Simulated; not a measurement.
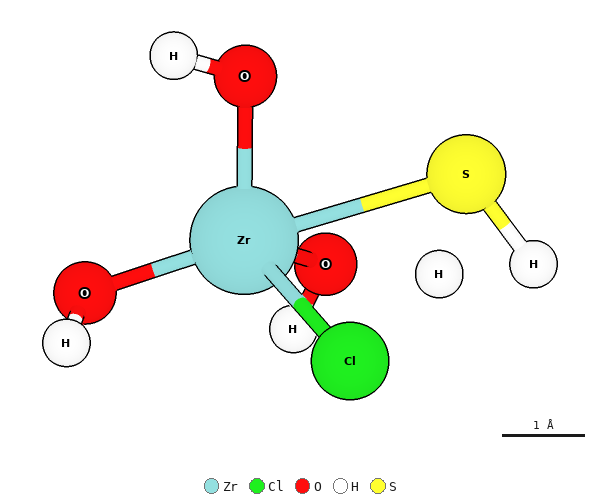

Fig. 1: The starting structure (ball-and-stick view, seen at a tilt). Sticks mark near contacts.

**Run report: ZrH$_{5}$SClO$_{3}$, geometry relaxation (part 1 of 2)**

The run: geometry relaxation of ZrH$_{5}$SClO$_{3}$. Method and program: RKS B3LYP-D4/def2-SVP.

The input holds or restrains some coordinates. It belongs to a series of runs on one base structure; here: pulled along the bonds that form and break, towards end B.

### What the program printed
```
The last accepted step is kept in [file] (removed where the run ends without a failure and the disk answers)
Engine: dft, aarch64-unknown-linux-gnu
Functional definition: B3LYP
  parameter a0 = 0.2
  parameter ax = 0.72
  parameter ac = 0.81
  exchange = (1 - a0 - ax)*slater_x + ax*b88_x + a0*exact_x
  correlation = (1 - ac)*vwn_rpa_c + ac*lyp_c
1386 factors; integrals over basis functions are off by at most 3.2e-4 eV
mean field evaluation 1: about -30836.6994 eV, gradient 9.7e1 eV
mean field evaluation 2: about -30515.6383 eV, gradient 3.5e2 eV
mean field evaluation 4: about -30853.1105 eV, gradient 3.0e1 eV
mean field evaluation 8: about -30854.9761 eV, gradient 4.4e-1 eV
mean field evaluation 16: about -30854.9760 eV, gradient 1.1e-4 eV
mean field -30854.97595222 eV, -1133.8994519902 hartree, gradient 3.6e-5 eV, S^2 0.000000; 0 other end points of the search recorded, 0 dependent functions left out
the calculation of the forces begins
reference -30854.97632147 eV, -1133.8994655598 hartree; 37, 37 occupied and 97, 97 virtual orbitals, 1386 factors
relax step   1: F+E_penalty+E_count = -30855.46282331 eV  Δ(F+E_penalty+E_count) = +0.000e0 eV  max|allowed force component| = 3.093e0 eV/Å  E_restraint = 24.57173444 eV  max|allowed force component, restraints' pulls added| = 2.353e1 eV/Å  Δτ_max = 0.0000 Å  (30 SCF iters, accepted)
  distance Zr 0 - S 8 = 2.8500 Å
  distance H 10 - Cl 1 = 1.7088 Å
  distance Zr 0 - Cl 1 = 2.8700 Å
  distance H 10 - S 8 = 1.7569 Å
these checks for a lower state are left out or cut short: starts, cluster_reference, orbital_swaps, neighbouring_geometries, increment
1386 factors; integrals over basis functions are off by at most 2.9e-4 eV
mean field -30854.69761095 eV, -1133.8892231370 hartree, gradient 1.7e-5 eV, S^2 0.000000; 0 other end points of the search recorded, 0 dependent functions left out
[... from here on the field's lines of each further geometry are left out, up to the last ...]
relax step   2: F+E_penalty+E_count = -30855.17722778 eV  Δ(F+E_penalty+E_count) = +2.856e-1 eV  max|allowed force component| = 2.800e0 eV/Å  E_restraint = 10.01041166 eV  max|allowed force component, restraints' pulls added| = 1.462e1 eV/Å  Δτ_max = 0.1982 Å  (37 SCF iters, accepted)
relax step   3: F+E_penalty+E_count = -30855.05368438 eV  Δ(F+E_penalty+E_count) = +1.235e-1 eV  max|allowed force component| = 2.721e0 eV/Å  E_restraint = 2.66984328 eV  max|allowed force component, restraints' pulls added| = 7.288e0 eV/Å  Δτ_max = 0.1948 Å  (36 SCF iters, accepted)
relax step   4: F+E_penalty+E_count = -30855.58182570 eV  Δ(F+E_penalty+E_count) = -5.281e-1 eV  max|allowed force component| = 2.285e0 eV/Å  E_restraint = 0.17062579 eV  max|allowed force component, restraints' pulls added| = 2.072e0 eV/Å  Δτ_max = 0.1981 Å  (35 SCF iters, accepted)
relax step   5: F+E_penalty+E_count = -30856.35677639 eV  Δ(F+E_penalty+E_count) = -7.750e-1 eV  max|allowed force component| = 1.627e0 eV/Å  E_restraint = 0.03745832 eV  max|allowed force component, restraints' pulls added| = 1.209e0 eV/Å  Δτ_max = 0.1947 Å  (38 SCF iters, accepted)
relax step   6: F+E_penalty+E_count = -30856.79233305 eV  Δ(F+E_penalty+E_count) = -4.356e-1 eV  max|allowed force component| = 1.177e0 eV/Å  E_restraint = 0.00866817 eV  max|allowed force component, restraints' pulls added| = 1.077e0 eV/Å  Δτ_max = 0.1993 Å  (38 SCF iters, accepted)
relax step   7: F+E_penalty+E_count = -30857.10545810 eV  Δ(F+E_penalty+E_count) = -3.131e-1 eV  max|allowed force component| = 1.200e0 eV/Å  E_restraint = 0.00309198 eV  max|allowed force component, restraints' pulls added| = 9.674e-1 eV/Å  Δτ_max = 0.1945 Å  (32 SCF iters, accepted)
relax step   8: F+E_penalty+E_count = -30857.30761830 eV  Δ(F+E_penalty+E_count) = -2.022e-1 eV  max|allowed force component| = 9.967e-1 eV/Å  E_restraint = 0.00994367 eV  max|allowed force component, restraints' pulls added| = 4.104e-1 eV/Å  Δτ_max = 0.1947 Å  (31 SCF iters, accepted)
relax step   9: F+E_penalty+E_count = -30857.40365784 eV  Δ(F+E_penalty+E_count) = -9.604e-2 eV  max|allowed force component| = 9.005e-1 eV/Å  E_restraint = 0.01608593 eV  max|allowed force component, restraints' pulls added| = 4.300e-1 eV/Å  Δτ_max = 0.2000 Å  (30 SCF iters, accepted)
relax step  10: F+E_penalty+E_count = -30857.47049446 eV  Δ(F+E_penalty+E_count) = -6.684e-2 eV  max|allowed force component| = 8.546e-1 eV/Å  E_restraint = 0.01816130 eV  max|allowed force component, restraints' pulls added| = 4.916e-1 eV/Å  Δτ_max = 0.1939 Å  (30 SCF iters, accepted)
relax step  11: F+E_penalty+E_count = -30857.52499002 eV  Δ(F+E_penalty+E_count) = -5.450e-2 eV  max|allowed force component| = 8.717e-1 eV/Å  E_restraint = 0.01765260 eV  max|allowed force component, restraints' pulls added| = 1.514e-1 eV/Å  Δτ_max = 0.1996 Å  (29 SCF iters, accepted)
relax step  12: F+E_penalty+E_count = -30857.56817379 eV  Δ(F+E_penalty+E_count) = -4.318e-2 eV  max|allowed force component| = 8.896e-1 eV/Å  E_restraint = 0.01659683 eV  max|allowed force component, restraints' pulls added| = 1.676e-1 eV/Å  Δτ_max = 0.2000 Å  (30 SCF iters, accepted)
relax step  13: F+E_penalty+E_count = -30857.60002093 eV  Δ(F+E_penalty+E_count) = -3.185e-2 eV  max|allowed force component| = 1.066e0 eV/Å  E_restraint = 0.01522826 eV  max|allowed force component, restraints' pulls added| = 6.763e-1 eV/Å  Δτ_max = 0.1951 Å  (31 SCF iters, accepted)
relax step  14: F+E_penalty+E_count = -30857.63737276 eV  Δ(F+E_penalty+E_count) = -3.735e-2 eV  max|allowed force component| = 9.748e-1 eV/Å  E_restraint = 0.01697471 eV  max|allowed force component, restraints' pulls added| = 4.765e-1 eV/Å  Δτ_max = 0.1968 Å  (31 SCF iters, accepted)
relax step  15: F+E_penalty+E_count = -30857.65811728 eV  Δ(F+E_penalty+E_count) = -2.074e-2 eV  max|allowed force component| = 8.638e-1 eV/Å  E_restraint = 0.02718476 eV  max|allowed force component, restraints' pulls added| = 8.638e-1 eV/Å  Δτ_max = 0.1934 Å  (32 SCF iters, accepted)
relax step  16: F+E_penalty+E_count = -30857.71159617 eV  Δ(F+E_penalty+E_count) = -5.348e-2 eV  max|allowed force component| = 8.269e-1 eV/Å  E_restraint = 0.01446289 eV  max|allowed force component, restraints' pulls added| = 1.076e-1 eV/Å  Δτ_max = 0.2000 Å  (31 SCF iters, accepted)
relax step  17: F+E_penalty+E_count = -30857.71345993 eV  Δ(F+E_penalty+E_count) = -1.864e-3 eV  max|allowed force component| = 1.018e0 eV/Å  E_restraint = 0.02519523 eV  max|allowed force component, restraints' pulls added| = 8.908e-1 eV/Å  Δτ_max = 0.1967 Å  (30 SCF iters, rejected (line search))
relax step  18: F+E_penalty+E_count = -30857.72379873 eV  Δ(F+E_penalty+E_count) = -1.220e-2 eV  max|allowed force component| = 8.237e-1 eV/Å  E_restraint = 0.01582977 eV  max|allowed force component, restraints' pulls added| = 1.630e-1 eV/Å  Δτ_max = 0.0936 Å  (31 SCF iters, accepted)
relax step  19: F+E_penalty+E_count = -30857.72799845 eV  Δ(F+E_penalty+E_count) = -4.200e-3 eV  max|allowed force component| = 8.783e-1 eV/Å  E_restraint = 0.01243851 eV  max|allowed force component, restraints' pulls added| = 1.782e-1 eV/Å  Δτ_max = 0.0976 Å  (32 SCF iters, accepted)
relax step  20: F+E_penalty+E_count = -30857.73119218 eV  Δ(F+E_penalty+E_count) = -3.194e-3 eV  max|allowed force component| = 9.223e-1 eV/Å  E_restraint = 0.01158498 eV  max|allowed force component, restraints' pulls added| = 2.908e-1 eV/Å  Δτ_max = 0.1451 Å  (31 SCF iters, accepted)
relax step  21: F+E_penalty+E_count = -30857.73490356 eV  Δ(F+E_penalty+E_count) = -3.711e-3 eV  max|allowed force component| = 9.339e-1 eV/Å  E_restraint = 0.01042295 eV  max|allowed force component, restraints' pulls added| = 2.735e-1 eV/Å  Δτ_max = 0.0638 Å  (32 SCF iters, accepted)
relax step  22: F+E_penalty+E_count = -30857.73867239 eV  Δ(F+E_penalty+E_count) = -3.769e-3 eV  max|allowed force component| = 9.263e-1 eV/Å  E_restraint = 0.01091827 eV  max|allowed force component, restraints' pulls added| = 2.171e-1 eV/Å  Δτ_max = 0.0503 Å  (33 SCF iters, accepted)
the calculation of the forces begins
reference -30857.27647720 eV, -1133.9839947237 hartree; 37, 37 occupied and 97, 97 virtual orbitals, 1389 factors
relax step  23: F+E_penalty+E_count = -30857.74617687 eV  Δ(F+E_penalty+E_count) = -7.504e-3 eV  max|allowed force component| = 8.244e-1 eV/Å  E_restraint = 0.01584954 eV  max|allowed force component, restraints' pulls added| = 1.468e-1 eV/Å  Δτ_max = 0.1999 Å  (31 SCF iters, accepted)
  distance Zr 0 - S 8 = 2.5459 Å
  distance H 10 - Cl 1 = 1.3387 Å
  distance Zr 0 - Cl 1 = 3.7242 Å
  distance H 10 - S 8 = 2.5932 Å
1389 factors; integrals over basis functions are off by at most 1.2e-3 eV
mean field evaluation 192: about -30857.2761 eV, gradient 5.6e-4 eV
```

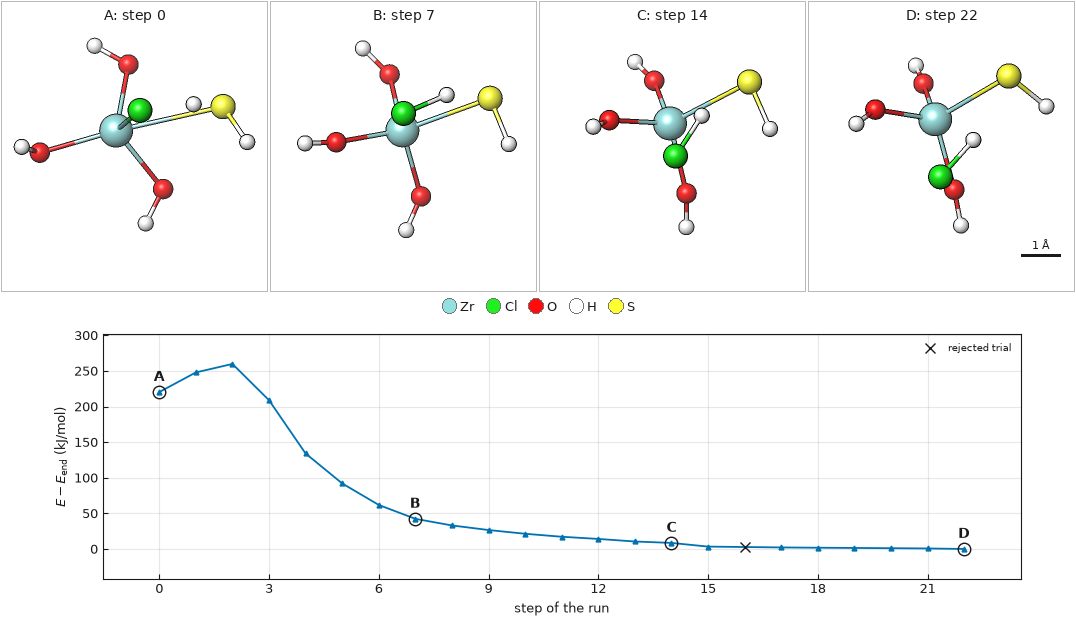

Fig. 2: Frames of the restrained relaxation (ball-and-stick view, seen at a tilt) above the curves, on which the letters mark them (the first geometry is step 0 here and step 1 in the log).

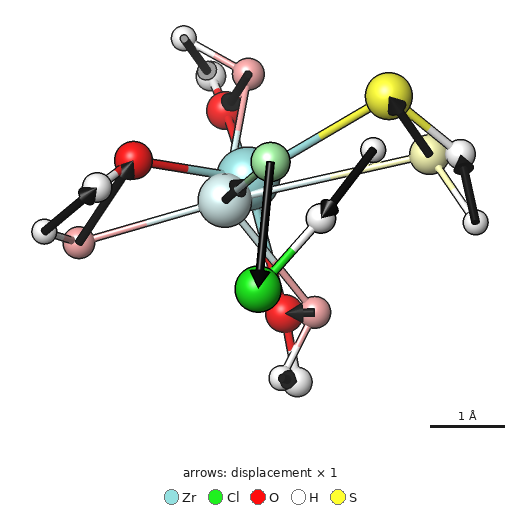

Fig. 3: Start (faint) and end (solid) with the displacements as black arrows, at true length (ball-and-stick view, seen at a tilt). The two geometries are laid on each other by the best rigid fit. After 22 geometry steps the energy has fallen by 220.3 kJ/mol. Largest force component: 3.1 eV/Å at the start, 0.82 eV/Å at the end. The line search rejected the trial step at point 16 (counted from 0) and went back. The atom that moves furthest after the best rigid fit is Cl2 (1.76 Å). By element the largest moves are Cl 1.76 Å, H 1.69 Å, O 1.64 Å, S 1.20 Å, Zr 0.55 Å. Among the contacts that change: Zr1–Cl2 2.870 → 3.724 Å, Cl2–H11 1.709 → 1.339 Å, Zr1–S9 2.850 → 2.546 Å, Zr1–O3 2.070 → 1.922 Å. Bonds break: Zr1–Cl2 (2.87 → 3.72 Å). Among the angles that change: O7–Zr1–S9 176.5° → 105.2°, Zr1–O5–H6 109.5° → 177.1°, Zr1–O3–H4 109.5° → 175.6°. (Atoms are counted from 1 in the order of the input.)

```
mean field -30857.27610835 eV, -1133.9839811688 hartree, gradient 9.3e-6 eV, S^2 0.000000; 1 other end points of the search recorded, 0 dependent functions left out
the calculation of the forces begins
reference -30857.27647720 eV, -1133.9839947237 hartree; 37, 37 occupied and 97, 97 virtual orbitals, 1389 factors
Total energy: -30857.74654572 eV, -1134.0012694233 hartree
Atom 0 at     0.016839     0.493316    -0.208412 Å, force     0.035280     0.089234    -0.089532 eV/Å
Atom 1 at     1.042002    -1.263812     2.911061 Å, force     0.036594     0.824382     0.000340 eV/Å
Atom 2 at     1.607879    -0.451893    -0.726164 Å, force     0.024777     0.035410     0.022461 eV/Å
Atom 3 at     2.359652    -0.982941    -0.999873 Å, force    -0.083064     0.026732     0.013575 eV/Å
Atom 4 at    -0.789614     1.341299    -1.734218 Å, force     0.006820     0.031807    -0.021283 eV/Å
Atom 5 at    -1.230881     1.734658    -2.491061 Å, force     0.052607    -0.052237     0.092570 eV/Å
Atom 6 at    -1.333618    -0.568893     0.665174 Å, force    -0.041552    -0.140771     0.092540 eV/Å
Atom 7 at    -1.472903    -1.321140     1.254950 Å, force     0.031964     0.146834    -0.086477 eV/Å
Atom 8 at     0.673090     2.269971     1.492954 Å, force    -0.043038    -0.260729     0.068085 eV/Å
Atom 9 at     1.934909     2.433819     1.029021 Å, force     0.014879    -0.023507    -0.042020 eV/Å
Atom 10 at     1.049646     0.071517     2.815768 Å, force    -0.035267    -0.677155    -0.050258 eV/Å
Dipole moment:     0.151784    -0.255204    -0.546121 e Å
```

### Trajectory as extended XYZ (Å, eV, eV/Å), 20 of the 23 frames kept, from step=1 to step=23
```
11
Properties=species:S:1:pos:R:3:forces:R:3 step=1 energy=-30855.46282
Zr    0.0000    0.0000    0.0000    1.5642   1.9001  -0.8706
Cl    0.0000    0.0000    2.8700   -0.1262  -0.3524  -1.3739
O     1.9520    0.0000   -0.6893   -1.8878  -2.7395   0.3039
H     2.2684   -0.9521   -0.8060   -0.3634   1.4210  -0.1341
O    -0.9750    1.6891   -0.6893   -0.8510  -2.8796   0.4072
H    -1.9328    1.4584   -0.9117    1.4879   0.6060   0.2071
O    -0.9750   -1.6891   -0.6893    0.2345   1.0228   2.6221
H    -1.4296   -2.1548    0.0831    0.5537   0.4137  -1.5254
S     1.4947    2.2541    0.8987   -0.1371  -0.7335   3.0933
H     2.5716    1.8192    1.6804   -0.3579   0.2143  -1.1679
H     0.8827    1.3311    2.2626   -0.1168   1.1271  -1.5616
11
Properties=species:S:1:pos:R:3:forces:R:3 step=2 energy=-30855.17723
Zr    0.0529    0.0747   -0.1578    0.6907   0.6326   0.4773
Cl    0.0228    0.0326    3.0307    0.5780   0.7343  -1.4429
O     1.9442   -0.0185   -0.6932   -0.5532  -2.0617  -0.5765
H     2.2671   -0.9483   -0.8088   -0.0963   0.6682  -0.1926
O    -0.9809    1.6732   -0.6901   -0.8754  -1.4532  -0.3780
H    -1.9258    1.4619   -0.9115    0.8550   0.4832   0.1080
O    -0.9668   -1.6716   -0.6692    0.4942   1.3081   2.1721
H    -1.4262   -2.1522    0.0737    0.4171   0.3024  -1.1902
S     1.5159    2.2628    0.7796    0.0797  -0.5550   2.8001
H     2.5585    1.8258    1.6580   -0.8699   0.2739  -1.4202
H     0.7953    1.2154    2.3977   -0.7201  -0.3329  -0.3572
11
Properties=species:S:1:pos:R:3:forces:R:3 step=3 energy=-30855.05368
Zr    0.1048    0.1455   -0.2665   -0.4183  -0.7421   1.1887
Cl    0.0385    0.0562    3.1605    0.5480   0.7371  -1.0530
O     1.9504   -0.0409   -0.7147    0.7729  -1.3508  -1.1017
H     2.2707   -0.9520   -0.8140    0.2084  -0.1875  -0.2760
O    -0.9914    1.6669   -0.7057   -0.7974  -0.0858  -0.8085
H    -1.9239    1.4675   -0.9118    0.1324   0.3259  -0.0334
O    -0.9518   -1.6413   -0.6387    0.8224   1.6666   1.6552
H    -1.4221   -2.1499    0.0601    0.2638   0.1801  -0.7827
S     1.5271    2.2597    0.6668    0.2623  -0.3055   2.7213
H     2.5363    1.8310    1.6285   -1.1601   0.3203  -1.6819
H     0.7185    1.1133    2.5447   -0.6342  -0.5583   0.1720
11
Properties=species:S:1:pos:R:3:forces:R:3 step=4 energy=-30855.58183
Zr    0.1666    0.2161   -0.3191   -0.4518  -0.7601   0.8692
Cl    0.0303    0.0424    3.3252    0.2014   0.2221  -0.5437
O     1.9977   -0.1060   -0.8117    0.4638  -0.6823  -0.8726
H     2.3027   -1.0173   -0.8455    0.2821  -0.4905  -0.3029
O    -1.0122    1.6800   -0.7809   -0.3624  -0.0060  -0.7599
H    -1.9495    1.4849   -0.9206   -0.1444   0.2159  -0.1174
O    -0.8917   -1.5370   -0.5584    0.4761   1.0719   1.4779
H    -1.4059   -2.1328    0.0322    0.4275   0.4013  -0.7417
S     1.4731    2.2497    0.6294    0.2209  -0.0751   2.2845
H     2.4892    1.8280    1.5375   -0.8727   0.1900  -1.3210
H     0.6566    1.0479    2.7212   -0.2404  -0.0871   0.0274
11
Properties=species:S:1:pos:R:3:forces:R:3 step=6 energy=-30856.79233
Zr    0.2635    0.3337   -0.2960    0.1987   0.1615  -0.3481
Cl   -0.0062   -0.1240    3.3968    0.4064   0.8906  -0.4935
O     1.9929   -0.2223   -1.0648   -0.5515  -0.0255   0.0053
H     2.2987   -1.1402   -1.0433    0.0366   0.0500  -0.2194
O    -1.0062    1.6212   -1.0820    0.0305  -0.5669  -0.0006
H    -1.9697    1.4887   -1.0384    0.3097   0.1348  -0.2048
O    -0.7584   -1.3345   -0.2533   -0.0876   0.1225   0.7845
H    -1.3264   -2.0282    0.1180    0.3019   0.2741  -0.2231
S     1.3283    2.3293    0.8853    0.8161  -0.6920   1.1771
H     2.5266    1.7785    1.3953   -1.0771   0.4183  -0.5935
H     0.5138    1.0537    2.9915   -0.3836  -0.7674   0.1160
11
Properties=species:S:1:pos:R:3:forces:R:3 step=7 energy=-30857.10546
Zr    0.3064    0.3743   -0.3027   -0.0695   0.0027  -0.0785
Cl   -0.0205   -0.2030    3.3653    0.4604   1.1997  -0.3200
O     1.9461   -0.2273   -1.1831   -0.2446  -0.0531  -0.0077
H     2.2674   -1.1395   -1.1953    0.0461   0.0887  -0.1870
O    -0.9545    1.5784   -1.1859    0.0303  -0.3369  -0.0465
H    -1.9180    1.4823   -1.1585    0.1209   0.1058  -0.1826
O    -0.7175   -1.2659   -0.0760    0.1718   0.3856   0.3392
H    -1.2809   -1.9681    0.2604    0.0681   0.0226   0.0193
S     1.2944    2.3331    1.0027    0.3367  -0.5151   0.6480
H     2.4819    1.7497    1.3944   -0.4961   0.2074  -0.2248
H     0.4521    1.0420    3.0878   -0.4242  -1.1075   0.0406
```

Cost: the B3LYP-D4/def2-SVP relaxation behind this (11 atoms in its input) needed 58 s (wall time) on 4 threads of Arm Neoverse V2, with a peak memory of 0.38 GiB. Command: `dft run input.yaml --threads 4 --pin off --max-ram 5120MiB --backend cpu --events-out ev --progress --plain --runs-dir out`. The host was shared, so the time is rough. The program was a development build.
